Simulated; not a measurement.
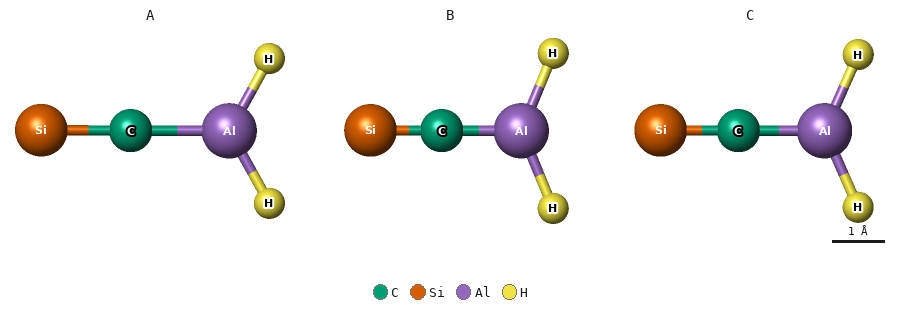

3 geometries from one relaxation of CH₂AlSi (multiplicity 2), in shuffled order. Style: ball-and-stick. Shown face on.

Theory: UKS PBE-D4/def2-SVP. Set-up: force threshold 0.03 eV/Å; at most 250 steps.

Question: Put them in the order of the run, from the start to the converged end.

Answer: B, C, A. They are steps 0, 1, 5, at +525.6 kJ/mol, +184.4 kJ/mol relative to the last. Over 5 geometry steps the energy falls by 525.6 kJ/mol. The largest force component goes from 19 to 0.0034 eV/Å. The atom that moves furthest after the best rigid fit is the Si atom (0.57 Å). Largest moves by element: Si 0.57 Å, H 0.33 Å, C 0.21 Å, Al 0.15 Å. Some distances before and after: Al–C 1.540 → 1.909 Å, C–Si 1.380 → 1.731 Å, Al–H 1.623 → 1.602 Å. Bond angles that change, for instance: H–Al–H 135.1° → 121.9°, C–Al–H 112.4° → 119.1°. Cost: 23 s on 2 threads of Intel Xeon Platinum 8259CL @ 2.50GHz, with other jobs on the host.
